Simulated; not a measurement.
```xyz
9

C    -1.8625   -0.8539   -0.5532
C    -1.0673   -1.4551    0.3724
Al   -0.6304    0.5312    1.2466
F     0.1015    1.4300    0.0874
H    -1.4425   -0.3797   -1.4492
H    -2.9531   -0.8190   -0.4315
H    -1.4961   -2.0077    1.2190
H     0.0068   -1.6017    0.1623
H    -0.9502    0.6093    2.7580
```

Geometry: B3LYP-D3(BJ)/def2-SVP.

All numbers below come from isolated molecule in a Gaussian basis; Kohn-Sham density functional theory, functional PBE0.

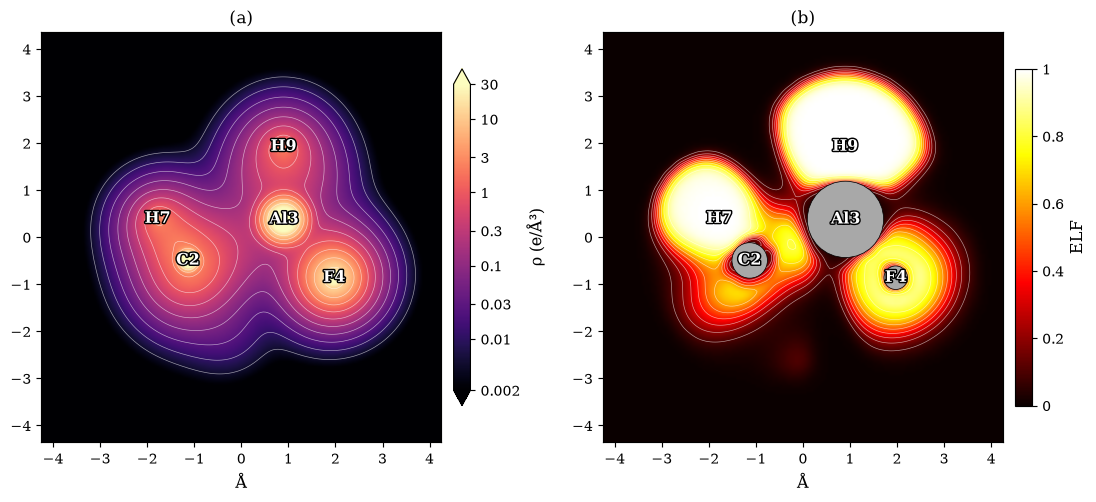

C2H5AlF (SMILES [CH2+][CH2][AlH][F]) (charge +1). (a) total electron density; (b) electron localisation function on the plane of atoms Al3, C2 and H7. Grey discs cover the atomic cores in the ELF map.

Read the bonding off the picture.

Answer.
- The plane passes through C, Al, F and H nuclei.
- Al–F (1.64 Å): ρ at the midpoint is about 0.96 e/Å³; the ELF peaks at about 0.85 in the valence shell of F, 0.5 Å from its nucleus, and is about 0.35 at the midpoint.
- C–Al (2.21 Å): the density is about 0.37 e/Å³ at the midpoint; the ELF peaks at about 0.80 between the atoms, as expected for a shared but strongly polarised pair.
- C–H (1.10 Å): ρ is about 2 e/Å³ halfway; the ELF climbs to about 1 towards the hydrogen, as it does in any bond to H (a covalent bond by its length).
- Al–H (1.55 Å): ρ is about 0.62 e/Å³ halfway; the ELF climbs to about 1 towards the hydrogen.
- The ELF also peaks beside F4, away from the bonds: lone-pair regions.

Time and hardware: the run behind this (9 atoms in its input) took 10 s on 2 threads of Intel Xeon at 2.5 GHz (Skylake/Cascade Lake). Command: `dft run input.yaml --threads 2 --pin off --max-ram 4350MiB --events-out events.jsonl --progress --plain --runs-dir runs`. The host was shared, and the program was a development build.
